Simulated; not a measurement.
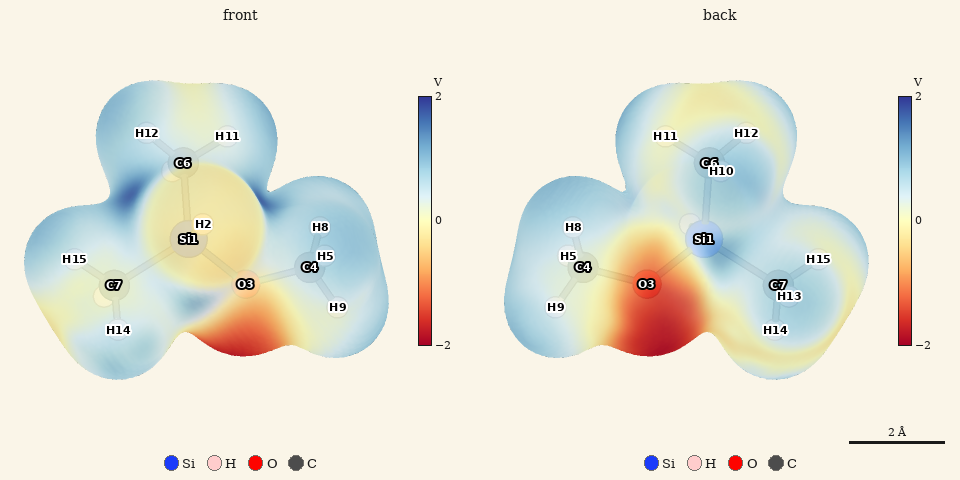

Figure. C3H10OSi. The electrostatic potential painted on the density surface at 0.004 e/bohr³, seen from the front and from behind; the colour scale runs from red (negative) to blue (positive).

All numbers below come from RKS BHLYP-D4/6-31G*.

```json
{"atom": "Si", "x (Å)": "0.1289", "y (Å)": "0.3343", "z (Å)": "-0.4076"}
{"atom": "H", "x (Å)": "1.3266", "y (Å)": "0.3024", "z (Å)": "-1.2883"}
{"atom": "O", "x (Å)": "0.6155", "y (Å)": "0.0939", "z (Å)": "1.1538"}
{"atom": "C", "x (Å)": "1.3694", "y (Å)": "-1.0139", "z (Å)": "1.5646"}
{"atom": "H", "x (Å)": "2.2783", "y (Å)": "-1.1242", "z (Å)": "0.9719"}
{"atom": "C", "x (Å)": "-1.0489", "y (Å)": "-1.0111", "z (Å)": "-0.9634"}
{"atom": "C", "x (Å)": "-0.6788", "y (Å)": "2.0125", "z (Å)": "-0.4605"}
{"atom": "H", "x (Å)": "0.7965", "y (Å)": "-1.9388", "z (Å)": "1.4926"}
{"atom": "H", "x (Å)": "1.6541", "y (Å)": "-0.8702", "z (Å)": "2.6022"}
{"atom": "H", "x (Å)": "-1.9549", "y (Å)": "-1.0143", "z (Å)": "-0.3602"}
{"atom": "H", "x (Å)": "-0.6000", "y (Å)": "-2.0001", "z (Å)": "-0.8931"}
{"atom": "H", "x (Å)": "-1.3409", "y (Å)": "-0.8604", "z (Å)": "-2.0016"}
{"atom": "H", "x (Å)": "-1.5527", "y (Å)": "2.0425", "z (Å)": "0.1867"}
{"atom": "H", "x (Å)": "0.0081", "y (Å)": "2.7866", "z (Å)": "-0.1275"}
{"atom": "H", "x (Å)": "-1.0014", "y (Å)": "2.2609", "z (Å)": "-1.4699"}
```

Question: Where is the surface potential most negative and most positive?

Answer: The most negative region (about −1.8 V) lies over O3, the most positive (about +1.6 V) over Si1. O3 is a likely acceptor of a hydrogen bond.

Cost: the BHLYP-D4/6-31G* relaxation behind this (15 atoms in its input) took 44 s of wall time on 2 threads of AMD EPYC 7R43 (Zen 3), with a peak memory of 0.23 GiB. The command was `dft run input.yaml --threads 2 --pin off --max-ram 3072MiB --backend cpu --events-out ev --progress --plain --runs-dir out`. The host was shared, so the time is rough. The program was a development build.
